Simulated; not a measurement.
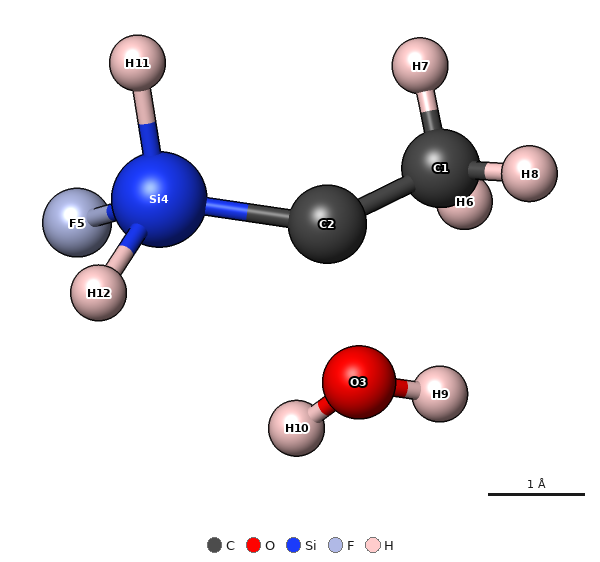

Fig. 1: The input geometry (ball-and-stick view, seen at a tilt; atoms are numbered from 1 in the order of the input). Bond lengths as drawn: C–C 1.48 Å, C–H 1.10 to 1.12 Å, C–Si 1.79 Å, F–Si 1.66 Å, H–O 0.97 Å and H–Si 1.49 to 1.50 Å.

Molecular dynamics, with input and output: C2H7FOSi (part 1 of 5)

- system: C2H7FOSi
- method: RKS r2SCAN/def2-SVP

It belongs to a series of runs on one base structure; here: dynamics from the highest image of the converged band. Figures and captions count atoms from 1; the log counts them from 0 in places.

**Input**
```yaml
crystal:
  periodic: [false, false, false]
  atoms:
    - { symbol: C, position_ang: [-0.778835, 0.226009, 1.312571] }
    - { symbol: C, position_ang: [-0.072291, -0.369597, 0.160096] }
    - { symbol: O, position_ang: [1.57085, -0.273995, 0.570376] }
    - { symbol: Si, position_ang: [-0.255891, -0.340569, -1.615458] }
    - { symbol: F, position_ang: [-0.122393, 1.063345, -2.492315] }
    - { symbol: H, position_ang: [-0.554701, 1.293596, 1.55518] }
    - { symbol: H, position_ang: [-1.849763, 0.203463, 1.043633] }
    - { symbol: H, position_ang: [-0.702907, -0.359354, 2.254222] }
    - { symbol: H, position_ang: [1.60319, 0.212782, 1.412715] }
    - { symbol: H, position_ang: [2.024132, 0.295732, -0.074079] }
    - { symbol: H, position_ang: [-1.631837, -0.835152, -1.902461] }
    - { symbol: H, position_ang: [0.847446, -1.171461, -2.190479] }
basis:
  gaussian: { orbitals: def2-SVP }
hamiltonian:
  xc: r2scan
md:
  timestep: 0.5
  n_steps: 200
  ensemble: nve
  temperature: 100.0
  initial_velocities: maxwell_boltzmann
  seed: 8198
```

Machine: 2 threads of Arm Neoverse V1, 24 GiB of memory available, shared host.

Launched with:
```bash
dft run input.yaml --threads 2 --pin off --max-ram 3072MiB --backend cpu --events-out ev --progress --plain --runs-dir out
```

**What the program printed**
```
Engine: dft, aarch64-unknown-linux-gnu
Functional definition: r2SCAN
  parameter k0 = 0.174
  parameter k1 = 0.065
  parameter a1 = 4.9479
  exchange = r2scan_x(k0 = k0, k1 = k1, a1 = a1)
  correlation = r2scan_c
1209 factors; their error is unknown
mean field evaluation 1: about -14807.3311 eV, gradient 6.0e1 eV
mean field evaluation 2: about -14794.9515 eV, gradient 9.0e1 eV
mean field evaluation 4: about -14815.4007 eV, gradient 5.3e0 eV
mean field evaluation 8: about -14815.4664 eV, gradient 1.3e-1 eV
mean field evaluation 16: about -14815.3961 eV, gradient 2.1e-4 eV
mean field -14815.39612942 eV, -544.4557655202 hartree, gradient 4.9e-5 eV, S^2 0.000000; 0 other end points of the search recorded, 0 dependent functions left out
the calculation of the forces begins
reference -14815.39613946 eV, -544.4557658891 hartree; 25, 25 occupied and 84, 84 virtual orbitals, 1209 factors
md step     0: t =     0.00 fs  T =   100.0 K  F+E_penalty+E_count = -14815.39612942 eV  E_kin = 0.129260 eV  conserved = -14815.26686943 eV  (28 SCF iters)
these checks for a lower state are left out or cut short: starts, cluster_reference, orbital_swaps, neighbouring_geometries, increment
1209 factors; their error is unknown
mean field -14815.39368845 eV, -544.4556758159 hartree, gradient 1.2e-5 eV, S^2 0.000000; 0 other end points of the search recorded, 0 dependent functions left out
the calculation of the forces begins
reference -14815.39369849 eV, -544.4556761851 hartree; 25, 25 occupied and 84, 84 virtual orbitals, 1209 factors
md step     1: t =     0.50 fs  T =    98.1 K  F+E_penalty+E_count = -14815.39368845 eV  E_kin = 0.126866 eV  conserved = -14815.26682211 eV  (32 SCF iters)
[... from here on the SCF iterations and repeated set-up lines of each step are left out, up to the last step ...]
md step     2: t =     1.00 fs  T =    93.1 K  F+E_penalty+E_count = -14815.38707012 eV  E_kin = 0.120363 eV  conserved = -14815.26670754 eV  (32 SCF iters)
md step     3: t =     1.50 fs  T =    86.3 K  F+E_penalty+E_count = -14815.37805314 eV  E_kin = 0.111487 eV  conserved = -14815.26656594 eV  (32 SCF iters)
md step     4: t =     2.00 fs  T =    79.2 K  F+E_penalty+E_count = -14815.36885312 eV  E_kin = 0.102412 eV  conserved = -14815.26644137 eV  (32 SCF iters)
md step     5: t =     2.50 fs  T =    73.5 K  F+E_penalty+E_count = -14815.36142669 eV  E_kin = 0.095058 eV  conserved = -14815.26636858 eV  (32 SCF iters)
md step     6: t =     3.00 fs  T =    70.1 K  F+E_penalty+E_count = -14815.35692217 eV  E_kin = 0.090559 eV  conserved = -14815.26636340 eV  (32 SCF iters)
md step     7: t =     3.50 fs  T =    68.9 K  F+E_penalty+E_count = -14815.35542827 eV  E_kin = 0.089008 eV  conserved = -14815.26642015 eV  (33 SCF iters)
md step     8: t =     4.00 fs  T =    69.3 K  F+E_penalty+E_count = -14815.35607092 eV  E_kin = 0.089559 eV  conserved = -14815.26651241 eV  (32 SCF iters)
md step     9: t =     4.50 fs  T =    70.3 K  F+E_penalty+E_count = -14815.35741939 eV  E_kin = 0.090816 eV  conserved = -14815.26660356 eV  (33 SCF iters)
md step    10: t =     5.00 fs  T =    70.7 K  F+E_penalty+E_count = -14815.35805615 eV  E_kin = 0.091396 eV  conserved = -14815.26666035 eV  (32 SCF iters)
md step    11: t =     5.50 fs  T =    70.0 K  F+E_penalty+E_count = -14815.35710592 eV  E_kin = 0.090442 eV  conserved = -14815.26666397 eV  (32 SCF iters)
md step    12: t =     6.00 fs  T =    68.0 K  F+E_penalty+E_count = -14815.35452657 eV  E_kin = 0.087909 eV  conserved = -14815.26661785 eV  (32 SCF iters)
md step    13: t =     6.50 fs  T =    65.4 K  F+E_penalty+E_count = -14815.35104874 eV  E_kin = 0.084503 eV  conserved = -14815.26654564 eV  (32 SCF iters)
md step    14: t =     7.00 fs  T =    62.9 K  F+E_penalty+E_count = -14815.34780596 eV  E_kin = 0.081327 eV  conserved = -14815.26647918 eV  (33 SCF iters)
md step    15: t =     7.50 fs  T =    61.4 K  F+E_penalty+E_count = -14815.34584100 eV  E_kin = 0.079397 eV  conserved = -14815.26644357 eV  (33 SCF iters)
md step    16: t =     8.00 fs  T =    61.3 K  F+E_penalty+E_count = -14815.34571453 eV  E_kin = 0.079266 eV  conserved = -14815.26644818 eV  (33 SCF iters)
md step    17: t =     8.50 fs  T =    62.6 K  F+E_penalty+E_count = -14815.34736037 eV  E_kin = 0.080875 eV  conserved = -14815.26648555 eV  (30 SCF iters)
md step    18: t =     9.00 fs  T =    64.7 K  F+E_penalty+E_count = -14815.35019804 eV  E_kin = 0.083661 eV  conserved = -14815.26653743 eV  (32 SCF iters)
md step    19: t =     9.50 fs  T =    67.2 K  F+E_penalty+E_count = -14815.35340755 eV  E_kin = 0.086822 eV  conserved = -14815.26658528 eV  (33 SCF iters)
md step    20: t =    10.00 fs  T =    69.3 K  F+E_penalty+E_count = -14815.35622759 eV  E_kin = 0.089612 eV  conserved = -14815.26661517 eV  (32 SCF iters)
md step    21: t =    10.50 fs  T =    70.8 K  F+E_penalty+E_count = -14815.35817334 eV  E_kin = 0.091551 eV  conserved = -14815.26662241 eV  (32 SCF iters)
md step    22: t =    11.00 fs  T =    71.6 K  F+E_penalty+E_count = -14815.35910980 eV  E_kin = 0.092498 eV  conserved = -14815.26661159 eV  (32 SCF iters)
md step    23: t =    11.50 fs  T =    71.6 K  F+E_penalty+E_count = -14815.35918242 eV  E_kin = 0.092589 eV  conserved = -14815.26659300 eV  (32 SCF iters)
md step    24: t =    12.00 fs  T =    71.2 K  F+E_penalty+E_count = -14815.35866051 eV  E_kin = 0.092083 eV  conserved = -14815.26657706 eV  (32 SCF iters)
md step    25: t =    12.50 fs  T =    70.6 K  F+E_penalty+E_count = -14815.35777989 eV  E_kin = 0.091211 eV  conserved = -14815.26656913 eV  (32 SCF iters)
md step    26: t =    13.00 fs  T =    69.7 K  F+E_penalty+E_count = -14815.35666293 eV  E_kin = 0.090096 eV  conserved = -14815.26656741 eV  (32 SCF iters)
md step    27: t =    13.50 fs  T =    68.7 K  F+E_penalty+E_count = -14815.35534639 eV  E_kin = 0.088781 eV  conserved = -14815.26656528 eV  (32 SCF iters)
md step    28: t =    14.00 fs  T =    67.6 K  F+E_penalty+E_count = -14815.35387772 eV  E_kin = 0.087321 eV  conserved = -14815.26655697 eV  (32 SCF iters)
md step    29: t =    14.50 fs  T =    66.4 K  F+E_penalty+E_count = -14815.35239033 eV  E_kin = 0.085845 eV  conserved = -14815.26654560 eV  (32 SCF iters)
md step    30: t =    15.00 fs  T =    65.4 K  F+E_penalty+E_count = -14815.35106125 eV  E_kin = 0.084520 eV  conserved = -14815.26654126 eV  (32 SCF iters)
md step    31: t =    15.50 fs  T =    64.5 K  F+E_penalty+E_count = -14815.34995109 eV  E_kin = 0.083395 eV  conserved = -14815.26655596 eV  (32 SCF iters)
md step    32: t =    16.00 fs  T =    63.6 K  F+E_penalty+E_count = -14815.34882622 eV  E_kin = 0.082234 eV  conserved = -14815.26659212 eV  (32 SCF iters)
md step    33: t =    16.50 fs  T =    62.3 K  F+E_penalty+E_count = -14815.34713392 eV  E_kin = 0.080499 eV  conserved = -14815.26663488 eV  (32 SCF iters)
md step    34: t =    17.00 fs  T =    60.0 K  F+E_penalty+E_count = -14815.34423315 eV  E_kin = 0.077576 eV  conserved = -14815.26665734 eV  (32 SCF iters)
md step    35: t =    17.50 fs  T =    56.6 K  F+E_penalty+E_count = -14815.33980427 eV  E_kin = 0.073169 eV  conserved = -14815.26663567 eV  (32 SCF iters)
md step    36: t =    18.00 fs  T =    52.3 K  F+E_penalty+E_count = -14815.33420849 eV  E_kin = 0.067643 eV  conserved = -14815.26656575 eV  (30 SCF iters)
md step    37: t =    18.50 fs  T =    48.0 K  F+E_penalty+E_count = -14815.32855239 eV  E_kin = 0.062086 eV  conserved = -14815.26646686 eV  (32 SCF iters)
md step    38: t =    19.00 fs  T =    44.9 K  F+E_penalty+E_count = -14815.32437679 eV  E_kin = 0.058000 eV  conserved = -14815.26637689 eV  (33 SCF iters)
md step    39: t =    19.50 fs  T =    43.9 K  F+E_penalty+E_count = -14815.32307876 eV  E_kin = 0.056746 eV  conserved = -14815.26633276 eV  (32 SCF iters)
md step    40: t =    20.00 fs  T =    45.6 K  F+E_penalty+E_count = -14815.32533464 eV  E_kin = 0.058978 eV  conserved = -14815.26635665 eV  (24 SCF iters)
md step    41: t =    20.50 fs  T =    49.8 K  F+E_penalty+E_count = -14815.33076537 eV  E_kin = 0.064321 eV  conserved = -14815.26644470 eV  (25 SCF iters)
md step    42: t =    21.00 fs  T =    55.2 K  F+E_penalty+E_count = -14815.33798690 eV  E_kin = 0.071416 eV  conserved = -14815.26657086 eV  (33 SCF iters)
md step    43: t =    21.50 fs  T =    60.6 K  F+E_penalty+E_count = -14815.34501387 eV  E_kin = 0.078318 eV  conserved = -14815.26669604 eV  (33 SCF iters)
md step    44: t =    22.00 fs  T =    64.3 K  F+E_penalty+E_count = -14815.34987301 eV  E_kin = 0.083092 eV  conserved = -14815.26678082 eV  (32 SCF iters)
md step    45: t =    22.50 fs  T =    65.3 K  F+E_penalty+E_count = -14815.35122487 eV  E_kin = 0.084427 eV  conserved = -14815.26679778 eV  (32 SCF iters)
md step    46: t =    23.00 fs  T =    63.5 K  F+E_penalty+E_count = -14815.34879623 eV  E_kin = 0.082055 eV  conserved = -14815.26674093 eV  (32 SCF iters)
md step    47: t =    23.50 fs  T =    59.4 K  F+E_penalty+E_count = -14815.34347324 eV  E_kin = 0.076844 eV  conserved = -14815.26662920 eV  (32 SCF iters)
md step    48: t =    24.00 fs  T =    54.5 K  F+E_penalty+E_count = -14815.33699938 eV  E_kin = 0.070497 eV  conserved = -14815.26650279 eV  (33 SCF iters)
md step    49: t =    24.50 fs  T =    50.2 K  F+E_penalty+E_count = -14815.33135232 eV  E_kin = 0.064946 eV  conserved = -14815.26640676 eV  (32 SCF iters)
md step    50: t =    25.00 fs  T =    47.7 K  F+E_penalty+E_count = -14815.32803017 eV  E_kin = 0.061655 eV  conserved = -14815.26637511 eV  (32 SCF iters)
md step    51: t =    25.50 fs  T =    47.3 K  F+E_penalty+E_count = -14815.32752939 eV  E_kin = 0.061115 eV  conserved = -14815.26641440 eV  (32 SCF iters)
md step    52: t =    26.00 fs  T =    48.5 K  F+E_penalty+E_count = -14815.32924174 eV  E_kin = 0.062739 eV  conserved = -14815.26650280 eV  (32 SCF iters)
md step    53: t =    26.50 fs  T =    50.4 K  F+E_penalty+E_count = -14815.33179089 eV  E_kin = 0.065189 eV  conserved = -14815.26660179 eV  (32 SCF iters)
md step    54: t =    27.00 fs  T =    51.8 K  F+E_penalty+E_count = -14815.33363004 eV  E_kin = 0.066957 eV  conserved = -14815.26667346 eV  (32 SCF iters)
md step    55: t =    27.50 fs  T =    51.8 K  F+E_penalty+E_count = -14815.33363311 eV  E_kin = 0.066938 eV  conserved = -14815.26669522 eV  (32 SCF iters)
md step    56: t =    28.00 fs  T =    50.1 K  F+E_penalty+E_count = -14815.33145844 eV  E_kin = 0.064794 eV  conserved = -14815.26666433 eV  (30 SCF iters)
md step    57: t =    28.50 fs  T =    47.2 K  F+E_penalty+E_count = -14815.32759590 eV  E_kin = 0.061000 eV  conserved = -14815.26659606 eV  (33 SCF iters)
md step    58: t =    29.00 fs  T =    43.8 K  F+E_penalty+E_count = -14815.32312407 eV  E_kin = 0.056607 eV  conserved = -14815.26651669 eV  (32 SCF iters)
md step    59: t =    29.50 fs  T =    40.9 K  F+E_penalty+E_count = -14815.31928732 eV  E_kin = 0.052831 eV  conserved = -14815.26645638 eV  (32 SCF iters)
md step    60: t =    30.00 fs  T =    39.1 K  F+E_penalty+E_count = -14815.31703459 eV  E_kin = 0.050599 eV  conserved = -14815.26643599 eV  (32 SCF iters)
md step    61: t =    30.50 fs  T =    38.9 K  F+E_penalty+E_count = -14815.31668911 eV  E_kin = 0.050228 eV  conserved = -14815.26646092 eV  (32 SCF iters)
md step    62: t =    31.00 fs  T =    39.7 K  F+E_penalty+E_count = -14815.31786888 eV  E_kin = 0.051351 eV  conserved = -14815.26651765 eV  (32 SCF iters)
md step    63: t =    31.50 fs  T =    41.1 K  F+E_penalty+E_count = -14815.31970123 eV  E_kin = 0.053123 eV  conserved = -14815.26657868 eV  (32 SCF iters)
md step    64: t =    32.00 fs  T =    42.3 K  F+E_penalty+E_count = -14815.32124678 eV  E_kin = 0.054631 eV  conserved = -14815.26661558 eV  (32 SCF iters)
md step    65: t =    32.50 fs  T =    42.8 K  F+E_penalty+E_count = -14815.32193566 eV  E_kin = 0.055323 eV  conserved = -14815.26661308 eV  (32 SCF iters)
md step    66: t =    33.00 fs  T =    42.7 K  F+E_penalty+E_count = -14815.32179909 eV  E_kin = 0.055222 eV  conserved = -14815.26657705 eV  (33 SCF iters)
md step    67: t =    33.50 fs  T =    42.4 K  F+E_penalty+E_count = -14815.32138069 eV  E_kin = 0.054850 eV  conserved = -14815.26653053 eV  (32 SCF iters)
md step    68: t =    34.00 fs  T =    42.5 K  F+E_penalty+E_count = -14815.32139285 eV  E_kin = 0.054896 eV  conserved = -14815.26649679 eV  (32 SCF iters)
md step    69: t =    34.50 fs  T =    43.2 K  F+E_penalty+E_count = -14815.32234456 eV  E_kin = 0.055854 eV  conserved = -14815.26649020 eV  (32 SCF iters)
md step    70: t =    35.00 fs  T =    44.7 K  F+E_penalty+E_count = -14815.32433761 eV  E_kin = 0.057831 eV  conserved = -14815.26650638 eV  (32 SCF iters)
md step    71: t =    35.50 fs  T =    46.9 K  F+E_penalty+E_count = -14815.32712223 eV  E_kin = 0.060590 eV  conserved = -14815.26653174 eV  (33 SCF iters)
md step    72: t =    36.00 fs  T =    49.3 K  F+E_penalty+E_count = -14815.33030171 eV  E_kin = 0.063748 eV  conserved = -14815.26655328 eV  (33 SCF iters)
md step    73: t =    36.50 fs  T =    51.8 K  F+E_penalty+E_count = -14815.33352558 eV  E_kin = 0.066958 eV  conserved = -14815.26656718 eV  (33 SCF iters)
md step    74: t =    37.00 fs  T =    54.1 K  F+E_penalty+E_count = -14815.33655575 eV  E_kin = 0.069978 eV  conserved = -14815.26657786 eV  (33 SCF iters)
md step    75: t =    37.50 fs  T =    56.2 K  F+E_penalty+E_count = -14815.33920882 eV  E_kin = 0.072617 eV  conserved = -14815.26659175 eV  (30 SCF iters)
md step    76: t =    38.00 fs  T =    57.7 K  F+E_penalty+E_count = -14815.34125786 eV  E_kin = 0.074645 eV  conserved = -14815.26661259 eV  (33 SCF iters)
md step    77: t =    38.50 fs  T =    58.6 K  F+E_penalty+E_count = -14815.34238006 eV  E_kin = 0.075743 eV  conserved = -14815.26663660 eV  (32 SCF iters)
md step    78: t =    39.00 fs  T =    58.4 K  F+E_penalty+E_count = -14815.34220721 eV  E_kin = 0.075552 eV  conserved = -14815.26665558 eV  (32 SCF iters)
md step    79: t =    39.50 fs  T =    57.1 K  F+E_penalty+E_count = -14815.34046261 eV  E_kin = 0.073806 eV  conserved = -14815.26665693 eV  (33 SCF iters)
md step    80: t =    40.00 fs  T =    54.6 K  F+E_penalty+E_count = -14815.33714463 eV  E_kin = 0.070513 eV  conserved = -14815.26663207 eV  (32 SCF iters)
md step    81: t =    40.50 fs  T =    51.1 K  F+E_penalty+E_count = -14815.33266700 eV  E_kin = 0.066088 eV  conserved = -14815.26657905 eV  (32 SCF iters)
md step    82: t =    41.00 fs  T =    47.5 K  F+E_penalty+E_count = -14815.32788402 eV  E_kin = 0.061377 eV  conserved = -14815.26650722 eV  (32 SCF iters)
md step    83: t =    41.50 fs  T =    44.5 K  F+E_penalty+E_count = -14815.32393689 eV  E_kin = 0.057499 eV  conserved = -14815.26643777 eV  (32 SCF iters)
md step    84: t =    42.00 fs  T =    43.0 K  F+E_penalty+E_count = -14815.32191814 eV  E_kin = 0.055520 eV  conserved = -14815.26639784 eV  (33 SCF iters)
md step    85: t =    42.50 fs  T =    43.4 K  F+E_penalty+E_count = -14815.32244617 eV  E_kin = 0.056037 eV  conserved = -14815.26640943 eV  (32 SCF iters)
md step    86: t =    43.00 fs  T =    45.5 K  F+E_penalty+E_count = -14815.32533000 eV  E_kin = 0.058854 eV  conserved = -14815.26647589 eV  (32 SCF iters)
md step    87: t =    43.50 fs  T =    48.7 K  F+E_penalty+E_count = -14815.32952373 eV  E_kin = 0.062947 eV  conserved = -14815.26657624 eV  (32 SCF iters)
md step    88: t =    44.00 fs  T =    51.7 K  F+E_penalty+E_count = -14815.33345420 eV  E_kin = 0.066782 eV  conserved = -14815.26667173 eV  (32 SCF iters)
md step    89: t =    44.50 fs  T =    53.3 K  F+E_penalty+E_count = -14815.33561451 eV  E_kin = 0.068889 eV  conserved = -14815.26672534 eV  (32 SCF iters)
md step    90: t =    45.00 fs  T =    52.9 K  F+E_penalty+E_count = -14815.33515235 eV  E_kin = 0.068437 eV  conserved = -14815.26671576 eV  (32 SCF iters)
md step    91: t =    45.50 fs  T =    50.7 K  F+E_penalty+E_count = -14815.33219943 eV  E_kin = 0.065552 eV  conserved = -14815.26664758 eV  (32 SCF iters)
md step    92: t =    46.00 fs  T =    47.4 K  F+E_penalty+E_count = -14815.32780666 eV  E_kin = 0.061260 eV  conserved = -14815.26654666 eV  (32 SCF iters)
md step    93: t =    46.50 fs  T =    44.2 K  F+E_penalty+E_count = -14815.32354278 eV  E_kin = 0.057094 eV  conserved = -14815.26644927 eV  (32 SCF iters)
md step    94: t =    47.00 fs  T =    42.2 K  F+E_penalty+E_count = -14815.32092992 eV  E_kin = 0.054542 eV  conserved = -14815.26638824 eV  (30 SCF iters)
md step    95: t =    47.50 fs  T =    42.2 K  F+E_penalty+E_count = -14815.32092608 eV  E_kin = 0.054543 eV  conserved = -14815.26638270 eV  (24 SCF iters)
md step    96: t =    48.00 fs  T =    44.2 K  F+E_penalty+E_count = -14815.32362180 eV  E_kin = 0.057188 eV  conserved = -14815.26643341 eV  (32 SCF iters)
md step    97: t =    48.50 fs  T =    47.7 K  F+E_penalty+E_count = -14815.32823561 eV  E_kin = 0.061715 eV  conserved = -14815.26652058 eV  (32 SCF iters)
md step    98: t =    49.00 fs  T =    51.7 K  F+E_penalty+E_count = -14815.33341236 eV  E_kin = 0.066799 eV  conserved = -14815.26661293 eV  (32 SCF iters)
md step    99: t =    49.50 fs  T =    55.0 K  F+E_penalty+E_count = -14815.33771630 eV  E_kin = 0.071038 eV  conserved = -14815.26667819 eV  (32 SCF iters)
md step   100: t =    50.00 fs  T =    56.8 K  F+E_penalty+E_count = -14815.34014500 eV  E_kin = 0.073451 eV  conserved = -14815.26669429 eV  (32 SCF iters)
md step   101: t =    50.50 fs  T =    57.1 K  F+E_penalty+E_count = -14815.34046417 eV  E_kin = 0.073803 eV  conserved = -14815.26666069 eV  (32 SCF iters)
md step   102: t =    51.00 fs  T =    56.2 K  F+E_penalty+E_count = -14815.33920954 eV  E_kin = 0.072611 eV  conserved = -14815.26659884 eV  (32 SCF iters)
md step   103: t =    51.50 fs  T =    54.8 K  F+E_penalty+E_count = -14815.33735283 eV  E_kin = 0.070812 eV  conserved = -14815.26654122 eV  (32 SCF iters)
md step   104: t =    52.00 fs  T =    53.6 K  F+E_penalty+E_count = -14815.33580005 eV  E_kin = 0.069286 eV  conserved = -14815.26651427 eV  (32 SCF iters)
md step   105: t =    52.50 fs  T =    53.0 K  F+E_penalty+E_count = -14815.33498214 eV  E_kin = 0.068457 eV  conserved = -14815.26652545 eV  (32 SCF iters)
md step   106: t =    53.00 fs  T =    52.7 K  F+E_penalty+E_count = -14815.33473510 eV  E_kin = 0.068173 eV  conserved = -14815.26656219 eV  (32 SCF iters)
md step   107: t =    53.50 fs  T =    52.5 K  F+E_penalty+E_count = -14815.33448838 eV  E_kin = 0.067887 eV  conserved = -14815.26660163 eV  (32 SCF iters)
md step   108: t =    54.00 fs  T =    51.8 K  F+E_penalty+E_count = -14815.33361671 eV  E_kin = 0.066992 eV  conserved = -14815.26662436 eV  (32 SCF iters)
md step   109: t =    54.50 fs  T =    50.4 K  F+E_penalty+E_count = -14815.33175616 eV  E_kin = 0.065137 eV  conserved = -14815.26661916 eV  (33 SCF iters)
md step   110: t =    55.00 fs  T =    48.3 K  F+E_penalty+E_count = -14815.32896792 eV  E_kin = 0.062379 eV  conserved = -14815.26658929 eV  (33 SCF iters)
```

Timing: the r2SCAN/def2-SVP dynamics run behind this (12 atoms in its input) took 12 min of wall time on 2 threads of Arm Neoverse V1. The machine was shared, so the time is rough. The program was a development build.
